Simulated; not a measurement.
# Lattice vibrations of Sc₂C along high-symmetry lines

A single layer of Sc₂C with a hexagonal cell, 2.4 Å from its lowest to its highest nuclei, a = 3.276 Å in the plane. The plot shows phonons computed with PBEsol by density-functional perturbation theory on 6 × 6 × 1 wavevectors (a plane-wave cutoff of 420 eV and 18 × 18 × 1 k-points). The density of states beside it is slightly smoothed.

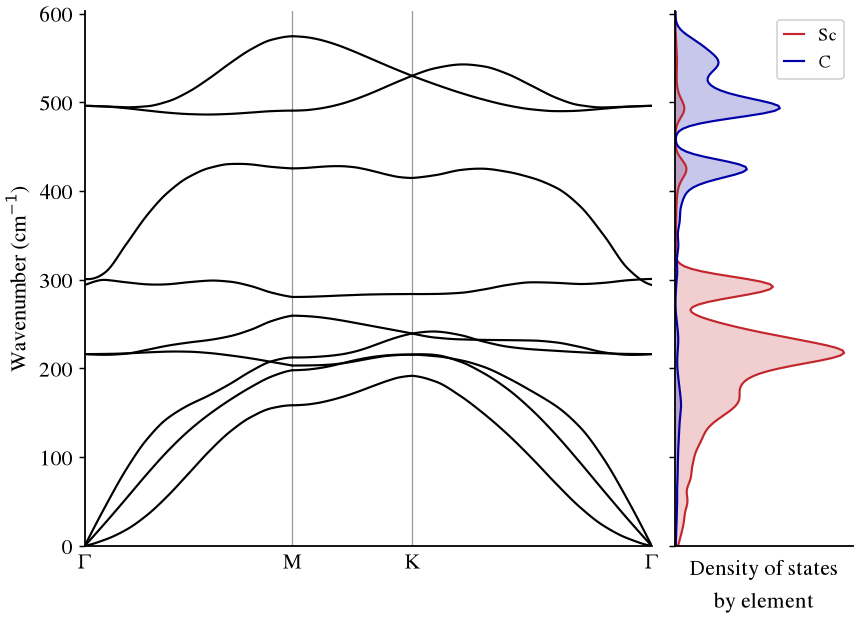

Nine branches are drawn, three for each of the three atoms of the primitive cell. The highest frequency on these lines is 574 cm⁻¹, at M. A gap from 430 to 486 cm⁻¹ parts the lower 7 branches from the upper 2 on these lines.

| point | frequencies (cm⁻¹) |
| --- | --- |
| Γ | 0.0 (3×), 216 (2×), 294, 301, 496 (2×) |
| M | 158, 198, 203, 212, 260, 281, 426, 491, 574 |
| K | 192, 216 (2×), 239 (2×), 284, 415, 530 (2×) |

Measured cost: 9.8 min on 8 threads of Arm Neoverse V2, shared host (DFPT phonons, PBEsol, Sc2C, 3 atoms, k-mesh 18×18×1, cutoff 420 eV, q-mesh 6×6×1).
